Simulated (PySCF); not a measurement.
## Geometry relaxation, with input and output: BSi2H5Cl2O3

System: BSi2H5Cl2O3, SMILES O[SiH2]O[SiH2]OB(Cl)Cl.
Method: PBE0-D3(BJ)/def2-SVP geometry optimisation, gas phase (PySCF 2.14.0).

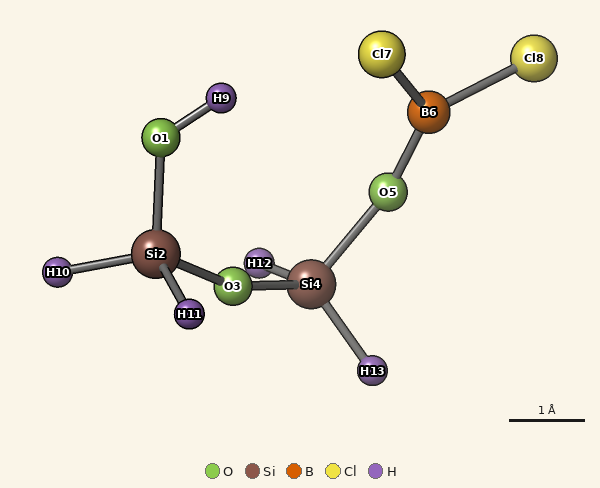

The starting structure (ball-and-stick view, seen at a tilt; atoms are numbered from 1 in the order of the input).

## The input
```
{"job": {"xc": "PBE0", "basis": "def2-SVP", "d3": "d3bj", "grid": 2, "kind": "geom", "shake": 0.01}, "charge": 0, "multiplicity": 1}
O     -1.997941     1.217462    -0.499386
Si    -2.122529    -0.360915    -0.383192
O     -0.643841    -1.050147    -0.278354
Si     0.978306    -1.316328    -0.312942
O      1.792681    -0.042337     0.269012
B      1.978197     1.151240     0.765876
Cl     0.659997     2.252932     1.041107
Cl     3.589303     1.710802     1.182353
H     -1.425482     1.788932     0.041652
H     -2.680164    -0.795873    -1.637358
H     -2.778946    -0.814333     0.849194
H      1.436928    -1.402378    -1.670487
H      1.223701    -2.356428     0.639931
```

The first line tells a small driver script what to run in PySCF; the rest is the geometry in Å.

Run as:
```bash
OMP_NUM_THREADS=1 python <driver script> task.json out
```

## Log
```
step   0  E = -1751.74292577  max force = 0.051976
step   1  E = -1751.75486581  max force = 0.010057
step   2  E = -1751.75528833  max force = 0.006362
step   3  E = -1751.75450580  max force = 0.009097
step   4  E = -1751.75583335  max force = 0.001954
step   5  E = -1751.75594545  max force = 0.003341
step   6  E = -1751.75615081  max force = 0.001710
step   7  E = -1751.75655049  max force = 0.002377
step   8  E = -1751.75670839  max force = 0.004978
step   9  E = -1751.75707627  max force = 0.003495
step  10  E = -1751.75723831  max force = 0.001151
step  11  E = -1751.75729457  max force = 0.000934
step  12  E = -1751.75730642  max force = 0.000691
step  13  E = -1751.75732967  max force = 0.000697
step  14  E = -1751.75736101  max force = 0.000879
step  15  E = -1751.75738981  max force = 0.001167
step  16  E = -1751.75740185  max force = 0.000813
step  17  E = -1751.75740718  max force = 0.000329
optimisation converged
```

## Trajectory as extended XYZ (Å, eV, eV/Å), 8 of the 18 frames kept, from step=0 to step=17
```
13
Properties=species:S:1:pos:R:3:forces:R:3 step=0 energy=-47667.35296
O    -1.9979    1.2175   -0.4994    0.2461   2.6727   0.0101
Si   -2.1225   -0.3609   -0.3832    0.2330  -1.2383   0.5107
O    -0.6438   -1.0501   -0.2783    1.3475  -0.5263  -0.0040
Si    0.9783   -1.3163   -0.3129   -2.0609  -0.1163  -0.1343
O     1.7927   -0.0423    0.2690    0.8302   0.7896   0.3959
B     1.9782    1.1512    0.7659    0.7350   0.1774   0.1247
Cl    0.6600    2.2529    1.0411   -0.6689   0.6961   0.2497
Cl    3.5893    1.7108    1.1824    0.1192   0.0115   0.0288
H    -1.4255    1.7889    0.0416   -0.3382  -0.5479  -0.2489
H    -2.6802   -0.7959   -1.6374   -0.7005  -0.3607  -0.6520
H    -2.7790   -0.8143    0.8492   -0.5035  -0.1032   0.2279
H     1.4369   -1.4024   -1.6705    0.3594  -0.4424  -0.9046
H     1.2237   -2.3564    0.6399    0.4016  -1.0122   0.3960
13
Properties=species:S:1:pos:R:3:forces:R:3 step=2 energy=-47667.68936
O    -1.9376    1.2864   -0.5754   -0.0438   0.0068  -0.0959
Si   -2.1154   -0.3407   -0.4090    0.0032   0.0085   0.0221
O    -0.6269   -1.0735   -0.2882   -0.0661  -0.0899   0.0227
Si    0.9773   -1.3332   -0.3100    0.0540  -0.0008  -0.0179
O     1.7890    0.0028    0.2942    0.1950  -0.0606  -0.0758
B     1.9694    1.1991    0.8151   -0.3272   0.0622   0.0673
Cl    0.5559    2.2267    1.2231    0.2433   0.0378   0.0825
Cl    3.5611    1.8394    1.1658   -0.0092  -0.0143  -0.0244
H    -1.3055    1.7249    0.0101   -0.0459  -0.0390  -0.0086
H    -2.8011   -0.8317   -1.6295    0.0020   0.0088  -0.0083
H    -2.8635   -0.7288    0.8189    0.0192   0.0220   0.0133
H     1.4755   -1.5296   -1.6932    0.0013   0.0426   0.0020
H     1.3364   -2.4614    0.5811   -0.0259   0.0158   0.0210
13
Properties=species:S:1:pos:R:3:forces:R:3 step=5 energy=-47667.70724
O    -1.9057    1.2832   -0.6380   -0.0309  -0.0445  -0.1473
Si   -2.1021   -0.3372   -0.4178   -0.0213   0.0132   0.0279
O    -0.6263   -1.0922   -0.2782   -0.0959  -0.0639   0.0185
Si    0.9814   -1.3395   -0.3074    0.0075   0.0506   0.0001
O     1.7875    0.0049    0.2842    0.0820   0.0210  -0.0965
B     1.9432    1.1986    0.8227   -0.0844  -0.0624   0.1718
Cl    0.5423    2.1436    1.4043    0.0628   0.0127  -0.0313
Cl    3.5376    1.8871    1.0658   -0.0144   0.0264  -0.0422
H    -1.3033    1.7305   -0.0333    0.0443   0.0669   0.1038
H    -2.8003   -0.8479   -1.6220    0.0048  -0.0115  -0.0111
H    -2.8558   -0.6620    0.8251    0.0326  -0.0037   0.0075
H     1.4725   -1.5291   -1.6922    0.0103   0.0076  -0.0221
H     1.3436   -2.4598    0.5898    0.0027  -0.0124   0.0209
13
Properties=species:S:1:pos:R:3:forces:R:3 step=7 energy=-47667.72371
O    -1.7988    1.2844   -0.7279    0.0884   0.0132   0.0359
Si   -2.0681   -0.3153   -0.4230   -0.0112   0.0402  -0.0337
O    -0.6307   -1.1324   -0.2512    0.0354  -0.0837   0.0396
Si    0.9834   -1.3585   -0.3042   -0.0571   0.0227   0.0048
O     1.7868   -0.0069    0.2761    0.0559   0.0158  -0.0044
B     1.8881    1.1711    0.8633    0.0426   0.0110  -0.1222
Cl    0.4862    1.9597    1.6244   -0.0757   0.0089   0.0502
Cl    3.4182    2.0302    0.9002   -0.0071  -0.0160   0.0391
H    -1.2632    1.7557   -0.0751   -0.0708  -0.0233  -0.0230
H    -2.7834   -0.8506   -1.6070   -0.0100   0.0042   0.0104
H    -2.8259   -0.5460    0.8370    0.0037   0.0149   0.0064
H     1.4527   -1.5362   -1.6996    0.0097  -0.0023   0.0123
H     1.3692   -2.4750    0.5901   -0.0040  -0.0055  -0.0153
13
Properties=species:S:1:pos:R:3:forces:R:3 step=10 energy=-47667.74242
O    -1.6018    1.2639   -0.8204    0.0089  -0.0085   0.0357
Si   -1.9958   -0.2868   -0.4029   -0.0131   0.0236  -0.0275
O    -0.6293   -1.2160   -0.1937    0.0406  -0.0073   0.0323
Si    0.9913   -1.3832   -0.3187   -0.0162  -0.0343  -0.0019
O     1.7899   -0.0031    0.2129    0.0041   0.0360  -0.0105
B     1.7841    1.1506    0.8577    0.0060  -0.0004  -0.0592
Cl    0.3574    1.7043    1.7728   -0.0196  -0.0019   0.0383
Cl    3.1899    2.1990    0.8406    0.0013  -0.0150   0.0189
H    -1.2115    1.7936   -0.1136   -0.0074  -0.0156  -0.0299
H    -2.7675   -0.8440   -1.5398    0.0004   0.0031   0.0022
H    -2.7481   -0.3517    0.8791   -0.0014   0.0032   0.0000
H     1.4126   -1.5578   -1.7295   -0.0036   0.0092   0.0025
H     1.4433   -2.4884    0.5586    0.0000   0.0080  -0.0009
13
Properties=species:S:1:pos:R:3:forces:R:3 step=12 energy=-47667.74428
O    -1.5489    1.2486   -0.8428   -0.0112  -0.0014  -0.0083
Si   -1.9770   -0.2838   -0.3920    0.0024  -0.0081  -0.0117
O    -0.6279   -1.2378   -0.1694   -0.0036   0.0113   0.0316
Si    0.9922   -1.3844   -0.3272    0.0072  -0.0123  -0.0069
O     1.7841    0.0087    0.1849   -0.0090   0.0233  -0.0355
B     1.7522    1.1486    0.8530    0.0025  -0.0190   0.0339
Cl    0.3283    1.6285    1.8164    0.0036   0.0062  -0.0059
Cl    3.1261    2.2379    0.8429   -0.0026  -0.0005  -0.0022
H    -1.1877    1.7987   -0.1375    0.0109   0.0033   0.0092
H    -2.7632   -0.8492   -1.5144   -0.0002   0.0005  -0.0017
H    -2.7269   -0.3009    0.8928   -0.0004  -0.0041  -0.0016
H     1.3875   -1.5528   -1.7459    0.0010   0.0003  -0.0024
H     1.4759   -2.4817    0.5423   -0.0006   0.0006   0.0018
13
Properties=species:S:1:pos:R:3:forces:R:3 step=15 energy=-47667.74655
O    -1.5778    1.2179   -0.8190   -0.0131   0.0120   0.0009
Si   -1.9919   -0.3200   -0.3750    0.0084   0.0159  -0.0161
O    -0.6248   -1.2351   -0.0996   -0.0092  -0.0348   0.0256
Si    0.9869   -1.3466   -0.3533    0.0159   0.0600   0.0179
O     1.7741    0.0590    0.1356    0.0147  -0.0502  -0.0171
B     1.7737    1.1646    0.8584   -0.0161   0.0330  -0.0226
Cl    0.3420    1.6665    1.7983    0.0090   0.0088   0.0239
Cl    3.1888    2.1985    0.9249   -0.0084  -0.0095   0.0067
H    -1.1922    1.7580   -0.1178   -0.0072  -0.0092  -0.0108
H    -2.7307   -0.9044   -1.5204    0.0019   0.0046  -0.0032
H    -2.7836   -0.3549    0.8834    0.0077  -0.0069   0.0065
H     1.3092   -1.4856   -1.7936    0.0020  -0.0093   0.0015
H     1.5408   -2.4375    0.4811   -0.0055  -0.0145  -0.0132
13
Properties=species:S:1:pos:R:3:forces:R:3 step=17 energy=-47667.74702
O    -1.5895    1.2112   -0.8094    0.0001  -0.0041   0.0044
Si   -1.9930   -0.3308   -0.3691   -0.0005   0.0007  -0.0029
O    -0.6232   -1.2379   -0.0770    0.0006  -0.0014   0.0087
Si    0.9861   -1.3364   -0.3567   -0.0041   0.0130  -0.0089
O     1.7718    0.0730    0.1197    0.0059  -0.0169   0.0140
B     1.7780    1.1735    0.8516   -0.0021   0.0102  -0.0054
Cl    0.3552    1.6769    1.8038   -0.0004  -0.0041  -0.0022
Cl    3.2009    2.1954    0.9262    0.0003   0.0016  -0.0045
H    -1.2059    1.7518   -0.1078   -0.0006   0.0006  -0.0007
H    -2.7159   -0.9177   -1.5234    0.0003   0.0017  -0.0001
H    -2.7936   -0.3749    0.8834   -0.0002  -0.0010   0.0004
H     1.2880   -1.4736   -1.8017   -0.0015  -0.0015  -0.0013
H     1.5556   -2.4300    0.4636    0.0022   0.0012  -0.0015
```

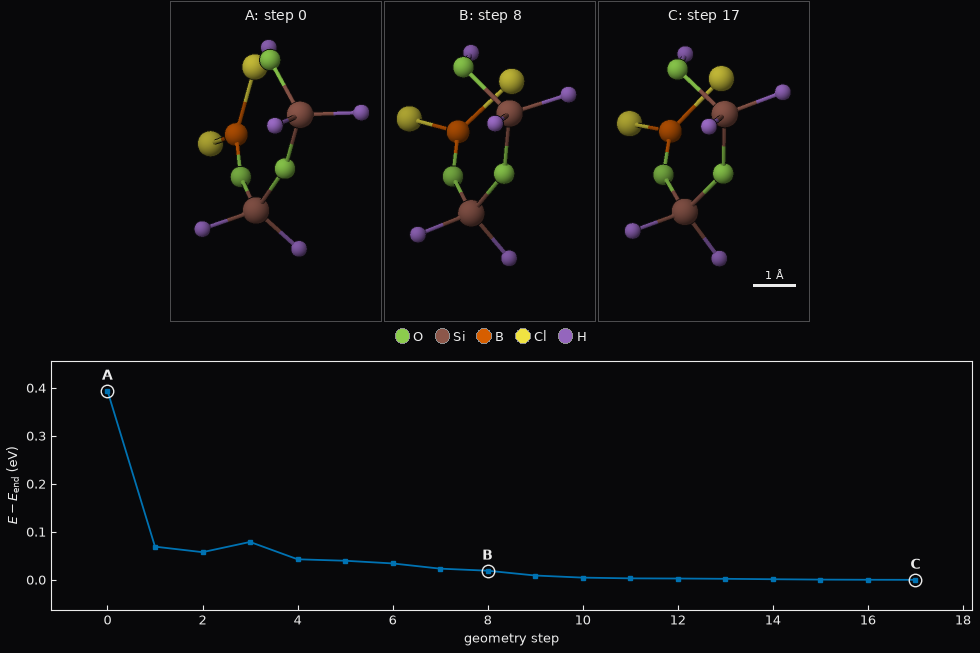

Frames of the relaxation (ball-and-stick view, seen at an oblique angle) above the curves, on which the letters mark them (steps are counted from 0).

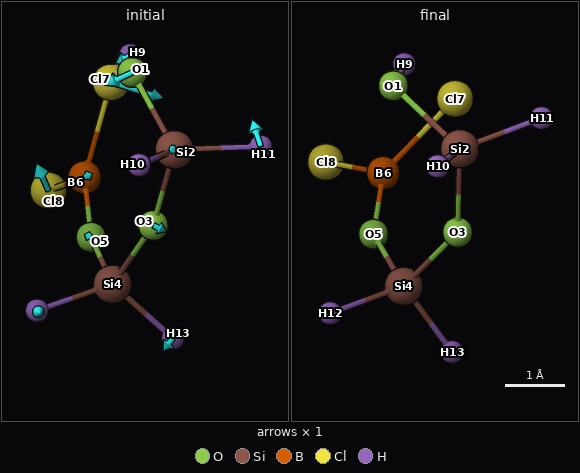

Before (left) and after (right) the relaxation, at one scale (ball-and-stick view, seen at an oblique angle). The teal arrows give the displacements, at true length. The energy falls by 0.394 eV in 17 geometry steps. Largest force component: 2.7 eV/Å at the start, 0.017 eV/Å at the end. The atom that moves furthest after the best rigid fit is Cl7 (0.96 Å). Largest moves by element: Cl 0.96 Å, O 0.56 Å, H 0.54 Å, B 0.19 Å, Si 0.15 Å. Among the contacts that change: O1–Si2 1.588 → 1.654 Å, Si4–O5 1.620 → 1.682 Å, Si4–H13 1.432 → 1.481 Å, B6–Cl7 1.740 → 1.784 Å. Among the angles that change: Si2–O3–Si4 163.6° → 144.1°, Si2–O1–H9 126.1° → 115.2°, Si4–O5–B6 157.9° → 148.9°. (Atoms are counted from 1 in the order of the input.)

## Key numbers

| quantity | value |
| --- | --- |
| outcome | converged |
| total energy | −1751.757407 hartree |
| dipole moment | 1.15 D |
| point group | C1 |
| hardware | 1 CPU thread, shared host |
| wall time | 3.9 min |
| peak memory | 0.8 GiB |

Hardware used: one thread of Intel Xeon Platinum 8488C. The machine was shared with other jobs.
